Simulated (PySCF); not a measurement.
Run report: HfN₂, frequency calculation

System: HfN₂, multiplicity 3.
Method: UKS-based PBE0, Hf def2-TZVP with ECP60, N def2-TZVP; non-relativistic Hamiltonian with a scalar-relativistic core potential; density fitting (PySCF 2.14.0).

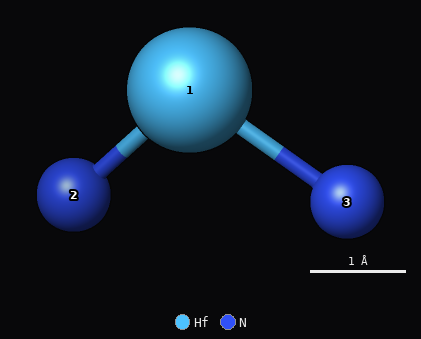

The input geometry (ball-and-stick view, seen at a tilt; atoms are numbered from 1 in the order of the input). Sticks mark near contacts.

The input
```python
from pyscf import gto, scf, dft
mol = gto.M(atom='''
Hf     0.043395     0.154127     0.027295
N     -0.287650    -1.021642     1.295979
N     -0.269490    -0.957146    -1.647357''',
    basis={'Hf': 'def2-TZVP', 'N': 'def2-TZVP'},
    ecp={'Hf': 'def2-TZVP'},
    charge=0, spin=2)
mf = dft.UKS(mol, xc='PBE0')
mf.grids.atom_grid = (75, 302)
aux = {'Hf': 'def2-universal-JKFIT', 'N': 'def2-universal-JKFIT'}
mf = mf.density_fit(auxbasis=aux)
mf.conv_tol = 1e-09
mf.diis_space = 10
mf.max_cycle = 60
mf.verbose = 4
mf.kernel()
```

The script is an equivalent of the set-up of the self-consistent field. The run itself was carried out by a driver, which started from the orbitals of the step before it where there was one and computed the further properties.

Run on 4 threads of Arm Neoverse V2, 112 GiB of memory available, shared host.

Command:
```bash
OMP_NUM_THREADS=4 python axn.py task.json out
```

Output
```
init E= -157.203465732906
  alpha nocc = 14  HOMO = -0.242199941956312  LUMO = -0.0851536773168409
  beta  nocc = 12  HOMO = -0.225269039243543  LUMO = -0.124249545218663
  HOMO = -0.225269039244  LUMO = -0.124249545219  gap/eV = 2.74888
cycle= 1 E= -157.203465732877  delta_E= 2.91e-11  |g|= 8.37e-06  |ddm|= 6.18e-06
  alpha nocc = 14  HOMO = -0.242203592595173  LUMO = -0.0851541014488557
  beta  nocc = 12  HOMO = -0.225271419242362  LUMO = -0.124248045526985
  HOMO = -0.225271419242  LUMO = -0.124248045527  gap/eV = 2.74899
Extra cycle  E= -157.203465732379  delta_E= 4.98e-10  |g|= 3.33e-05  |ddm|= 2.23e-05
converged SCF energy = -157.203465732379  <S^2> = 2.0579721  2S+1 = 3.0384023
```

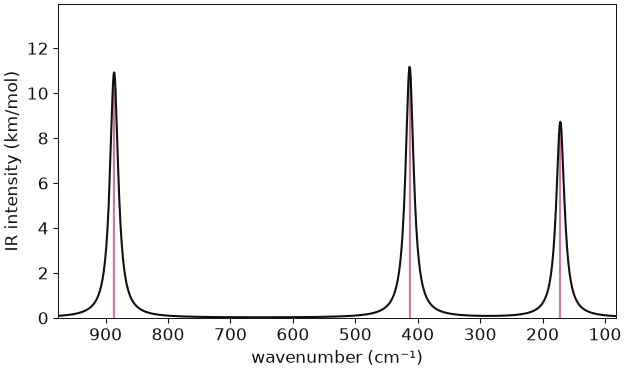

Harmonic infrared spectrum, unscaled: sticks (degenerate modes added up, dark ones marked on the axis) with a Lorentzian envelope of 16 cm⁻¹ full width, scaled to the tallest stick. 3 modes from 171 to 886 cm⁻¹, none imaginary. The strongest line is at 413 cm⁻¹ (11.2 km/mol). All modes, in cm⁻¹ (km/mol): 171 (8.7), 413 (11.2), 886 (10.9).

Summary

| quantity | value |
| --- | --- |
| outcome | converged |
| total energy | −157.203466 hartree |
| ⟨S²⟩ | 2.058 |
| zero-point energy | 0.003351 hartree |
| dipole moment | 7.06 D |
| wavenumbers, lowest and highest | 171 and 886 cm⁻¹ |
| wall time | 64 s (CPU time 2.9 min) |
| peak memory | 0.92 GiB |
